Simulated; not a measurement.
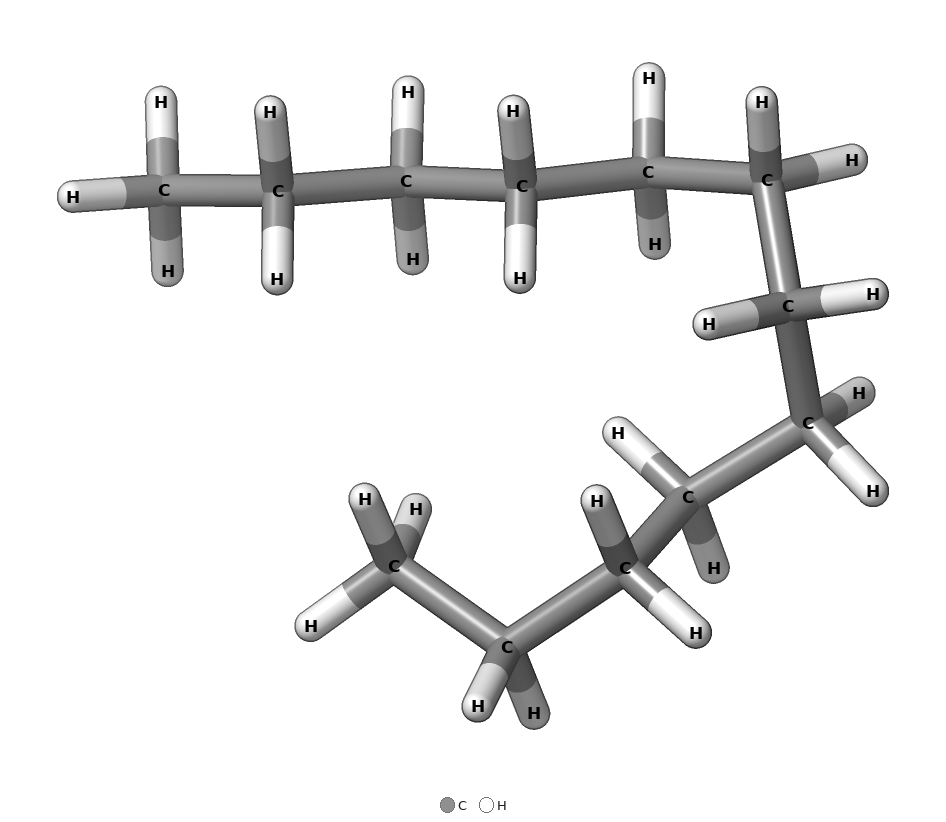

The picture shows the input geometry.

Input:

```yaml
crystal:
  periodic: [false, false, false]
  atoms:
    - {symbol: C, position_ang: [-4.245408, -0.723603, 0.204712]}
    - {symbol: C, position_ang: [-3.044700, 0.074834, 0.680636]}
    - {symbol: C, position_ang: [-2.183943, 0.591776, -0.459691]}
    - {symbol: C, position_ang: [-0.954097, 1.352559, 0.004158]}
    - {symbol: C, position_ang: [-0.127956, 1.908613, -1.143840]}
    - {symbol: C, position_ang: [1.130871, 2.650560, -0.712880]}
    - {symbol: C, position_ang: [2.179794, 1.836082, 0.040663]}
    - {symbol: C, position_ang: [2.786966, 0.670298, -0.743735]}
    - {symbol: C, position_ang: [2.072466, -0.672618, -0.613506]}
    - {symbol: C, position_ang: [2.195951, -1.301684, 0.766304]}
    - {symbol: C, position_ang: [1.531975, -2.667801, 0.886373]}
    - {symbol: C, position_ang: [0.016251, -2.630321, 0.775766]}
    - {symbol: H, position_ang: [-4.890265, -0.119546, -0.440010]}
    - {symbol: H, position_ang: [-3.931097, -1.598089, -0.372186]}
    - {symbol: H, position_ang: [-4.851496, -1.078595, 1.041440]}
    - {symbol: H, position_ang: [-3.381508, 0.922091, 1.289331]}
    - {symbol: H, position_ang: [-2.429994, -0.546313, 1.341835]}
    - {symbol: H, position_ang: [-1.870057, -0.252748, -1.086985]}
    - {symbol: H, position_ang: [-2.790417, 1.236420, -1.108633]}
    - {symbol: H, position_ang: [-0.340520, 0.688554, 0.623148]}
    - {symbol: H, position_ang: [-1.259439, 2.177182, 0.660960]}
    - {symbol: H, position_ang: [-0.753971, 2.594917, -1.726073]}
    - {symbol: H, position_ang: [0.134717, 1.097944, -1.832857]}
    - {symbol: H, position_ang: [1.605061, 3.081069, -1.602835]}
    - {symbol: H, position_ang: [0.837888, 3.501957, -0.086582]}
    - {symbol: H, position_ang: [2.982763, 2.524870, 0.321583]}
    - {symbol: H, position_ang: [1.765973, 1.475635, 0.987828]}
    - {symbol: H, position_ang: [2.840614, 0.949809, -1.802651]}
    - {symbol: H, position_ang: [3.825014, 0.526553, -0.422376]}
    - {symbol: H, position_ang: [1.017867, -0.565074, -0.878887]}
    - {symbol: H, position_ang: [2.497596, -1.367752, -1.347649]}
    - {symbol: H, position_ang: [1.769577, -0.633552, 1.524370]}
    - {symbol: H, position_ang: [3.260124, -1.396483, 1.012739]}
    - {symbol: H, position_ang: [1.807296, -3.111826, 1.848706]}
    - {symbol: H, position_ang: [1.940046, -3.334769, 0.117611]}
    - {symbol: H, position_ang: [-0.416210, -3.624456, 0.910512]}
    - {symbol: H, position_ang: [-0.413700, -1.976442, 1.540128]}
    - {symbol: H, position_ang: [-0.314008, -2.260050, -0.197425]}
basis:
  gaussian: {orbitals: def2-mTZVPP}
total_charge: 1
magnetization: {spin_polarized: true, initial_magnetization: 1}
hamiltonian: {xc: {name: PBEsol}, dispersion: d4}
accuracy: high
output: {forces: true}
```

It was started with:

```sh
dft run in.yaml --threads 11 --pin off --events-out ev --progress --plain --max-ram 174080MiB --backend cuda --devices 0, --max-vram 75GiB
```

Result (its end):

```
mean field -12788.40931297 eV, -469.9653739565 hartree, gradient 2.2e-8 eV, S^2 0.750371; 10 other end points of the search recorded, 0 dependent functions left out
the calculation of the forces begins
reference -12788.40931878 eV, -469.9653741700 hartree; 49, 48 occupied and 309, 310 virtual orbitals, 8691 factors
Total energy: -12788.75859132 eV, -469.9782096991 hartree
Atom 0 at    -4.245408    -0.723603     0.204712 Å, force     0.597884     0.259349    -0.101072 eV/Å
Atom 1 at    -3.044700     0.074834     0.680636 Å, force    -0.642637     0.101690    -0.261519 eV/Å
Atom 2 at    -2.183943     0.591776    -0.459691 Å, force     0.551932    -0.161848    -0.044415 eV/Å
Atom 3 at    -0.954097     1.352559     0.004158 Å, force    -0.083852    -0.309019     0.429701 eV/Å
Atom 4 at    -0.127956     1.908613    -1.143840 Å, force     0.363663     0.125975     0.150298 eV/Å
Atom 5 at     1.130871     2.650560    -0.712880 Å, force    -0.189266    -0.829657    -0.042070 eV/Å
Atom 6 at     2.179794     1.836082     0.040663 Å, force    -0.076138    -0.152031     0.185960 eV/Å
Atom 7 at     2.786966     0.670298    -0.743735 Å, force    -1.521796    -0.321017    -0.283421 eV/Å
Atom 8 at     2.072466    -0.672618    -0.613506 Å, force     1.664636     0.374878     0.202851 eV/Å
Atom 9 at     2.195951    -1.301684     0.766304 Å, force    -0.905997    -0.330153     0.307965 eV/Å
Atom 10 at     1.531975    -2.667801     0.886373 Å, force    -0.388817     0.713422    -0.896050 eV/Å
Atom 11 at     0.016251    -2.630321     0.775766 Å, force     0.589957    -0.291013     0.636747 eV/Å
Atom 12 at    -4.890265    -0.119546    -0.440010 Å, force    -0.415920     0.120440    -0.209837 eV/Å
Atom 13 at    -3.931097    -1.598089    -0.372186 Å, force     0.139182    -0.212360    -0.275920 eV/Å
Atom 14 at    -4.851496    -1.078595     1.041440 Å, force    -0.262355     0.059938     0.396085 eV/Å
Atom 15 at    -3.381508     0.922091     1.289331 Å, force    -0.186738     0.184413     0.434213 eV/Å
Atom 16 at    -2.429994    -0.546313     1.341835 Å, force     0.492348    -0.126154     0.319758 eV/Å
Atom 17 at    -1.870057    -0.252748    -1.086985 Å, force     0.156781    -0.213337    -0.372204 eV/Å
Atom 18 at    -2.790417     1.236420    -1.108633 Å, force    -0.428533     0.125561    -0.246283 eV/Å
Atom 19 at    -0.340520     0.688554     0.623148 Å, force     0.290411    -0.236607     0.217933 eV/Å
Atom 20 at    -1.259439     2.177182     0.660960 Å, force    -0.064737     0.256482     0.200556 eV/Å
Atom 21 at    -0.753971     2.594917    -1.726073 Å, force    -0.042067     0.284064    -0.438695 eV/Å
Atom 22 at     0.134717     1.097944    -1.832857 Å, force    -0.077970    -0.513986    -0.370025 eV/Å
Atom 23 at     1.605061     3.081069    -1.602835 Å, force    -0.069452     0.421965    -0.502645 eV/Å
Atom 24 at     0.837888     3.501957    -0.086582 Å, force     0.201122     0.520748     0.320547 eV/Å
Atom 25 at     2.982763     2.524870     0.321583 Å, force     0.169195     0.399726     0.191245 eV/Å
Atom 26 at     1.765973     1.475635     0.987828 Å, force     0.011376    -0.193023     0.453092 eV/Å
Atom 27 at     2.840614     0.949809    -1.802651 Å, force     0.197853     0.008144    -0.396155 eV/Å
Atom 28 at     3.825014     0.526553    -0.422376 Å, force     0.574631     0.126098     0.227196 eV/Å
Atom 29 at     1.017867    -0.565074    -0.878887 Å, force    -0.861452    -0.004602    -0.085053 eV/Å
Atom 30 at     2.497596    -1.367752    -1.347649 Å, force    -0.028404    -0.201902    -0.445736 eV/Å
Atom 31 at     1.769577    -0.633552     1.524370 Å, force    -0.090177     0.213663     0.334035 eV/Å
Atom 32 at     3.260124    -1.396483     1.012739 Å, force     0.476495     0.068336    -0.022825 eV/Å
Atom 33 at     1.807296    -3.111826     1.848706 Å, force     0.148820    -0.257247     0.518706 eV/Å
Atom 34 at     1.940046    -3.334769     0.117611 Å, force     0.191461    -0.318941    -0.152413 eV/Å
Atom 35 at    -0.416210    -3.624456     0.910512 Å, force    -0.149807    -0.283744    -0.025640 eV/Å
Atom 36 at    -0.413700    -1.976442     1.540128 Å, force    -0.247053     0.320742     0.230792 eV/Å
Atom 37 at    -0.314008    -2.260050    -0.197425 Å, force    -0.084581     0.271006    -0.585700 eV/Å
Dipole moment:     0.163427     0.094332    -0.037392 e Å
```

Self-consistency was reached.

Timing: the run behind this (38 atoms in its input) needed 18 s on one NVIDIA H100 GPU, with 11 threads of AMD EPYC 7R13. The host was shared, so the time is rough. The program was a development build.
